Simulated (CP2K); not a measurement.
# CH5BFN (SMILES CNBF): MNDO

What is the vertical ionisation energy of CH5BFN at MNDO? Input form: an ASE script.

The results are computed with CP2K 2026.2.

1 further run of the same task is left out (set aside as unsound or not needed).

## Step 1: The structure to begin with

CH5BFN has 9 atoms, charge 0, and is taken as a singlet. As SMILES, `CNBF`. Geometry: relaxed at GFN2-xTB. This is one conformer, not always the lowest.

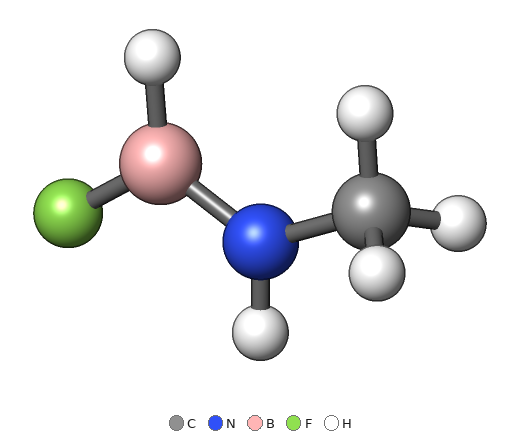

The structure, seen from a chosen angle (carbon grey, nitrogen blue, boron pink, fluorine green, hydrogen white).

## Step 2: Energy and forces at MNDO

The input, molecule.xyz:

```xyz
9

C     -0.225980     0.946400    -0.641750
N      0.197030    -0.374050    -0.242090
B      0.144360    -0.942810     1.014350
F      0.597620    -2.194780     1.141770
H     -1.017490     0.890160    -1.394010
H     -0.606790     1.476390     0.228230
H      0.609840     1.512690    -1.061200
H      0.571630    -0.918540    -1.006560
H     -0.270230    -0.395460     1.961270
```

The input, cp2k_ase.py:

```python
import numpy as np
from ase.io import read
from ase.calculators.cp2k import CP2K

atoms = read("molecule.xyz")
atoms.set_cell([17.6, 19.7, 19.4])
atoms.center()
inp = """
&FORCE_EVAL
   METHOD Quickstep
   &DFT
      CHARGE 0
      MULTIPLICITY 1
      &QS
         METHOD MNDO
         EPS_DEFAULT 1.0E-10
         &SE
            &COULOMB
               CUTOFF [angstrom] 50
               RC_RANGE [angstrom] 0
            &END COULOMB
            &EXCHANGE
               CUTOFF [angstrom] 50
               RC_RANGE [angstrom] 0
            &END EXCHANGE
         &END SE
      &END QS
      &POISSON
         PERIODIC NONE
         POISSON_SOLVER ANALYTIC
      &END POISSON
      &SCF
         SCF_GUESS ATOMIC
         EPS_SCF 1.0E-07
         MAX_SCF 100
         ADDED_MOS 2
         &DIAGONALIZATION
            ALGORITHM STANDARD
         &END DIAGONALIZATION
         &MIXING
            METHOD DIRECT_P_MIXING
            ALPHA 0.4
         &END MIXING
      &END SCF
      &PRINT
         &MOMENTS
            PERIODIC F
            REFERENCE COM
            MAX_MOMENT 1
         &END MOMENTS
         &MO ON
            ENERGIES T
            OCCUPATION_NUMBERS T
            NDIGITS 6
            &EACH
               QS_SCF 0
            &END EACH
            ADD_LAST NUMERIC
         &END MO
         &HIRSHFELD OFF
         &END HIRSHFELD
      &END PRINT
   &END DFT
   &SUBSYS
   &END SUBSYS
&END FORCE_EVAL
"""
calc = CP2K(command="cp2k.psmp -s", label="gas", inp=inp, basis_set=None, basis_set_file=None, potential_file=None, pseudo_potential=None, xc=None, cutoff=None, max_scf=None, charge=None, uks=False,
            force_eval_method=None, print_level="LOW", poisson_solver=None, stress_tensor=False)
atoms.calc = calc
e = atoms.get_potential_energy()
f = atoms.get_forces()
print(f"energy = {e:.6f} eV")
print("forces (eV/angstrom):")
for s, v in zip(atoms.get_chemical_symbols(), f):
    print(f"{s:2s} {v[0]:10.5f} {v[1]:10.5f} {v[2]:10.5f}")
```

On the command line:

```sh
$ OMP_NUM_THREADS=1 python cp2k_ase.py
```

Log:

```text
energy = -958.753427 eV
forces (eV/angstrom):
C     0.05912   -0.34818    0.32099
N     0.53960   -0.45095   -1.68143
B     0.28780   -1.55397    1.42437
F    -0.29170    0.78268   -0.03513
H    -0.64916   -0.02684   -0.65646
H    -0.44263    0.76646    0.73540
H     0.69126    0.48324   -0.38223
H    -0.11167    0.20943    0.13748
H    -0.08264    0.13814    0.13701
```

gas.out (excerpt; [...] marks lines left out):

```text
CP2K| version string:                                       CP2K version 2026.2
[...]
 GLOBAL| Method name                                                        CP2K
[...]
 GLOBAL| Run type                                                   ENERGY_FORCE
[...]
 *** WARNING in qs_kind_types.F:2264 :: Information provided in the input ***
 *** file regarding BASIS for KIND <C> will be ignored!                   ***
 *** WARNING in qs_kind_types.F:2264 :: Information provided in the input ***
 *** file regarding BASIS for KIND <N> will be ignored!                   ***
 *** WARNING in qs_kind_types.F:2264 :: Information provided in the input ***
 *** file regarding BASIS for KIND <B> will be ignored!                   ***
 *** WARNING in qs_kind_types.F:2264 :: Information provided in the input ***
 *** file regarding BASIS for KIND <F> will be ignored!                   ***
 *** WARNING in qs_kind_types.F:2264 :: Information provided in the input ***
 *** file regarding BASIS for KIND <H> will be ignored!                   ***
[...]
                             - Atoms:                                          9
[...]
                             - Spherical basis functions:                     21
[...]
 Number of electrons:                                                         24
[...]
     1 P_Mix/Diag. 0.40E+00    0.0     0.73112479       -28.6380826576 -2.86E+01
[...]
    15 DIIS/Diag.  0.44E-07    0.0     0.00000007       -35.2335416619 -1.43E-12
  *** SCF run converged in    15 steps ***
  Core-core repulsion energy [eV]:                           1476.36820711237283
  Core Hamiltonian energy [eV]:                             -1553.87227264846115
  Two-electron integral energy [eV]:                        -1762.49872250498902
  Electronic energy [eV]:                                   -2435.12163390095566
  Total energy [eV]:                                         -958.75342678858306
  Atomic reference energy [eV]:                               953.90899082075339
  Heat of formation [kcal/mol]:                              -111.71535620589258
[...]
 SE_DIPOLE| Moment [Debye]          0.40910418      -1.93675358       1.54814940
 SE_DIPOLE| Derivative [a.u.]       0.00000000       0.00000000       0.00000000
 ENERGY| Total FORCE_EVAL ( QS ) energy [hartree]            -35.233541661924022
[...]
```

Wall time 1.4 s (1 thread of Arm Neoverse N1, shared host); peak memory 0.13 GiB.

## Step 3: The doublet cation at the same level

molecule.xyz is that of step 2.

The input, job.py:

```python
import numpy as np
from ase.io import read
from ase.calculators.cp2k import CP2K

atoms = read("molecule.xyz")
atoms.set_cell([17.6, 19.7, 19.4])
atoms.center()
inp = """
&FORCE_EVAL
 METHOD Quickstep
 &DFT
  CHARGE 1
  MULTIPLICITY 2
  UNRESTRICTED_KOHN_SHAM T
  &QS
   METHOD MNDO
   EPS_DEFAULT 1.0E-10
   &SE
    &COULOMB
     CUTOFF [angstrom] 50
     RC_RANGE [angstrom] 0
    &END COULOMB
    &EXCHANGE
     CUTOFF [angstrom] 50
     RC_RANGE [angstrom] 0
    &END EXCHANGE
   &END SE
  &END QS
  &POISSON
   PERIODIC NONE
   POISSON_SOLVER ANALYTIC
  &END POISSON
  &SCF
   SCF_GUESS ATOMIC
   EPS_SCF 1.0E-07
   MAX_SCF 100
   ADDED_MOS 2
   &DIAGONALIZATION
    ALGORITHM STANDARD
   &END DIAGONALIZATION
   &MIXING
    METHOD DIRECT_P_MIXING
    ALPHA 0.4
   &END MIXING
  &END SCF
  &PRINT
   &MOMENTS
    PERIODIC F
    REFERENCE COM
    MAX_MOMENT 1
   &END MOMENTS
   &MO ON
    ENERGIES T
    OCCUPATION_NUMBERS T
    NDIGITS 6
    &EACH
     QS_SCF 0
    &END EACH
    ADD_LAST NUMERIC
   &END MO
   &HIRSHFELD OFF
   &END HIRSHFELD
  &END PRINT
 &END DFT
 &SUBSYS
 &END SUBSYS
&END FORCE_EVAL
"""
calc = CP2K(command="cp2k.psmp -s", label="calc", inp=inp, basis_set=None, basis_set_file=None, potential_file=None, pseudo_potential=None, xc=None, cutoff=None, max_scf=None, charge=None, uks=False,
            force_eval_method=None, print_level="LOW", poisson_solver=None, stress_tensor=False)
atoms.calc = calc
print("E / eV:", round(atoms.get_potential_energy(), 6))
forces = atoms.get_forces()
print(np.array2string(forces, precision=5, suppress_small=True))
print("largest force / (eV/A): %.4f" % np.linalg.norm(forces, axis=1).max())
```

On the command line:

```sh
$ OMP_NUM_THREADS=1 python job.py
```

Log:

```text
E / eV: -948.313825
[[-0.08468 -0.25998  0.943  ]
 [ 0.51919  2.30198 -6.53948]
 [ 0.70279 -5.81685  7.09553]
 [-0.88837  2.60325 -0.51474]
 [-0.74781 -0.21443 -0.94634]
 [-0.48093  0.79282  0.85395]
 [ 0.9718   0.4428  -0.59648]
 [ 0.20591 -0.23587 -0.52585]
 [-0.1979   0.38628  0.23042]]
largest force / (eV/A): 9.2020
```

calc.out (excerpt; [...] marks lines left out):

```text
CP2K| version string:                                       CP2K version 2026.2
[...]
 GLOBAL| Method name                                                        CP2K
[...]
 GLOBAL| Run type                                                   ENERGY_FORCE
[...]
 *** WARNING in qs_kind_types.F:2264 :: Information provided in the input ***
 *** file regarding BASIS for KIND <C> will be ignored!                   ***
 *** WARNING in qs_kind_types.F:2264 :: Information provided in the input ***
 *** file regarding BASIS for KIND <N> will be ignored!                   ***
 *** WARNING in qs_kind_types.F:2264 :: Information provided in the input ***
 *** file regarding BASIS for KIND <B> will be ignored!                   ***
 *** WARNING in qs_kind_types.F:2264 :: Information provided in the input ***
 *** file regarding BASIS for KIND <F> will be ignored!                   ***
 *** WARNING in qs_kind_types.F:2264 :: Information provided in the input ***
 *** file regarding BASIS for KIND <H> will be ignored!                   ***
[...]
                             - Atoms:                                          9
[...]
                             - Spherical basis functions:                     21
[...]
 Number of electrons:                                                         12
[...]
     1 P_Mix/Diag. 0.40E+00    0.0     0.37713036       -28.1443316056 -2.81E+01
[...]
    24 DIIS/Diag.  0.71E-07    0.0     0.00000008       -34.8498933384 -6.39E-14
  *** SCF run converged in    24 steps ***
  Core-core repulsion energy [eV]:                           1476.36820711237283
  Core Hamiltonian energy [eV]:                             -1515.69839135966754
  Two-electron integral energy [eV]:                        -1817.96728148597572
  Electronic energy [eV]:                                   -2424.68203210265528
  Total energy [eV]:                                         -948.31382499028257
  Atomic reference energy [eV]:                               953.90899082075339
  Heat of formation [kcal/mol]:                               129.02759948381362
[...]
 SE_DIPOLE| Moment [Debye]          0.80521383      -3.94645087       3.33023257
 SE_DIPOLE| Derivative [a.u.]       0.00000000       0.00000000       0.00000000
 ENERGY| Total FORCE_EVAL ( QS ) energy [hartree]            -34.849893338364623
[...]
```

Wall time 1.5 s (1 thread of Arm Neoverse N1, shared host); peak memory 0.13 GiB.

## Step 4: Summary of results

Level: MNDO.

| quantity | value |
| --- | --- |
| singlet CH5BFN: total energy | -35.23354 Eh |
| singlet CH5BFN: dipole moment | 2.51 D |
| singlet CH5BFN: HOMO energy | -11.07 eV |
| singlet CH5BFN: LUMO energy | 2.04 eV |
| singlet CH5BFN: HOMO–LUMO gap | 13.11 eV |
| singlet CH5BFN: heat of formation | -111.7 kcal/mol |
| doublet cation: total energy | -34.84989 Eh |
| doublet cation: HOMO energy (highest over α and β) | -19.38 eV |
| doublet cation: LUMO energy (lowest over α and β) | -9.84 eV |
| doublet cation: heat of formation | 129.0 kcal/mol |
| vertical ionisation energy (to the doublet cation) | 10.440 eV |

**Reading.** The vertical ionisation energy comes to 10.44 eV (1007 kJ/mol).
